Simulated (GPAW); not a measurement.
Two runs on Te2Mo (2H monolayer).

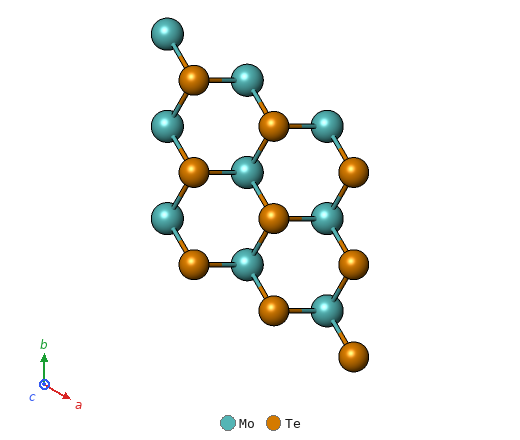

The structure (molybdenum teal, tellurium orange). 3×3×1 cells are drawn.

The cell holds 3 atoms: 1 Mo and 2 Te. Cell: a = 3.455 Å, b = 3.455 Å, c = 14.900 Å, α = 90.0°, β = 90.0°, γ = 120.0°. Vacuum lies along c.

```xyz
3
Lattice="3.4554 0.0000 0.0000 -1.7277 2.9924 0.0000 0.0000 0.0000 14.9000" Properties=species:S:1:pos:R:3
Mo    0.0000    1.9950    7.4500
Te    1.7277    0.9975    9.2417
Te    1.7277    0.9975    5.6583
```

The structure was relaxed with LDA. The runs that relaxed it are not among those shown. Spin-orbit coupling is left out unless a run names it.

The first (GPAW, one-shot HSE06 on LDA, PAW, 9×9×1 mesh, static) moved the gap on the mesh from 1.25 eV to 1.74 eV.

What gap does the second give (GPAW, G0W0 on LDA, extrapolated in the cutoff, PAW, 9×9×1 mesh, screening to 80 eV, full frequency, Hilbert transform)?

1.97 eV, that is +0.23 eV from the first. The hybrid holds a fixed share of exchange, while G0W0 computes the screening of this system.

These stock PAW sets were not made for GW; the filled d or f shell of Te lies in the frozen core, which bears on start and correction.

In the G0W0, extrapolated in the cutoff run levels were corrected at 2 k points alone, so a gap called «on the mesh» is the least over those, and an edge elsewhere would be missed.

Wall times in the study that this comes from, which may hold more runs than are used here (GPAW, Te2Mo, 3 atoms, cutoff 450 eV), all on 4 MPI ranks of Arm Neoverse V1, shared host:

| run | level | k-mesh | bands | screening cutoff | frequencies | wall time |
| --- | --- | --- | --- | --- | --- | --- |
| SCF | LDA | 12×12×1 | – | – | – | 10 s |
| states at fixed density | LDA | 9×9×1 | 260 | – | – | 1.8 min |
| hybrid levels | HSE06 on LDA | 9×9×1 | – | – | – | 5 s |
| G0W0 | LDA | 9×9×1 | – | 80 eV | full frequency | 10 min |

Each time is that of one step. Some steps read the files of earlier runs, which need not all be listed here.

[Paths, hosts, dates, memory and timing lines, banners, echoed tables and standing remarks are left out of the program output.]

[Logs are printed without paths, hosts, clocks, repeated set-up lines and the standing remarks that a program may print on its own settings, such as how far it seeks lower states.]

[Runs of the session that timed out or met a known fault of the program may be left out.]

[Hosts, paths, dates, database ids (printed as entryN), source tags and the programs' standing remarks are cut or masked in the printed files.]
